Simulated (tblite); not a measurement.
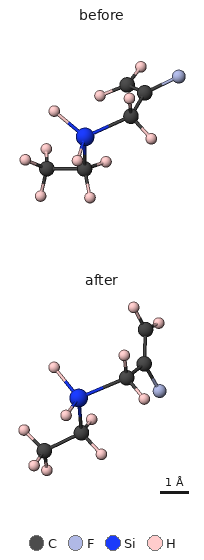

The structure of C5H11FSi before (top) and after (bottom) a relaxation, at one scale.

A ball-and-stick model, seen from a free direction.

Computed with tblite 0.8.0, GFN2-xTB geometry optimisation, gas phase. 

Question: Summarise the run.

Answer: After 214 geometry steps the energy has fallen by 49.8 kJ/mol. An H atom moves most after the best rigid fit: 2.61 Å. Largest moves by element: H 2.61 Å, F 2.23 Å, C 1.09 Å, Si 0.33 Å. Some distances before and after: C–Si 1.835 → 1.921 Å, C–H 1.136 → 1.087 Å, C–Si 1.873 → 1.899 Å, C–C 1.456 → 1.479 Å. Bond angles that change, for instance: C–Si–H 116.2° → 107.8°, C–C–Si 117.6° → 111.6°, C–Si–H 105.2° → 111.2°. Among other motions, groups turn about C–C by about 100°, C–Si by about 40°, C–C by about 35°.

Timing: the GFN2-xTB geometry optimisation behind this (18 atoms in its input) needed 1.5 s on one thread of Arm Neoverse V1, with a peak memory of 0.18 GiB. The host was shared with other jobs.
